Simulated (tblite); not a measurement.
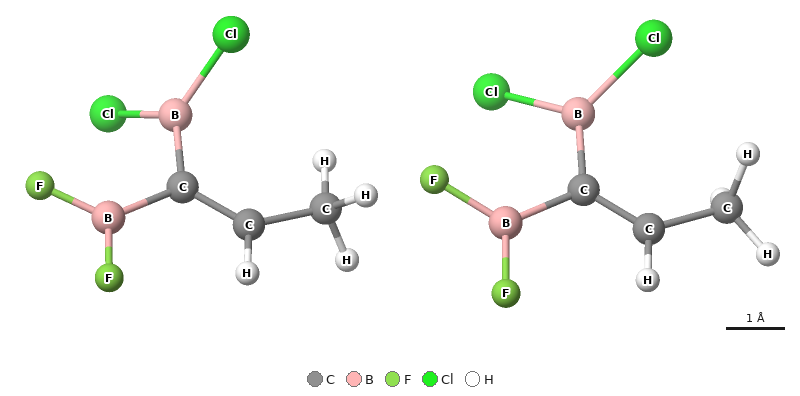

Two geometries of C3H4B2Cl2F2, drawn at one scale. One is the start of a relaxation, the other its converged end. The picture is a ball-and-stick view, seen at a tilt.

These are results of tblite, GFN2-xTB geometry optimisation, gas phase, not measurements. 

### Which geometry has the lower energy?

The left one is the relaxed one. After 105 geometry steps the energy has fallen by 23.0 kcal/mol. The largest move after the best rigid fit is that of an H atom, 0.85 Å. By element the largest moves are H 0.85 Å, Cl 0.59 Å, F 0.30 Å, B 0.13 Å, C 0.07 Å. Near-neighbour distances that change, for instance: B–Cl 1.858 → 1.721 Å, B–F 1.449 → 1.318 Å, B–Cl 1.841 → 1.715 Å, C–C 1.513 → 1.481 Å. Among the angles between lasting bonds that change: F–B–F 118.2° → 113.8°, C–C–H 109.4° → 112.4°, C–B–F 121.3° → 123.9°. Groups turn about C–C by about 50°.

Timing: the GFN2-xTB geometry optimisation behind this (13 atoms in its input) took 1.4 s on one thread of Arm Neoverse N1, with a peak memory of 0.18 GiB. The host was shared with other jobs, which can slow a run.
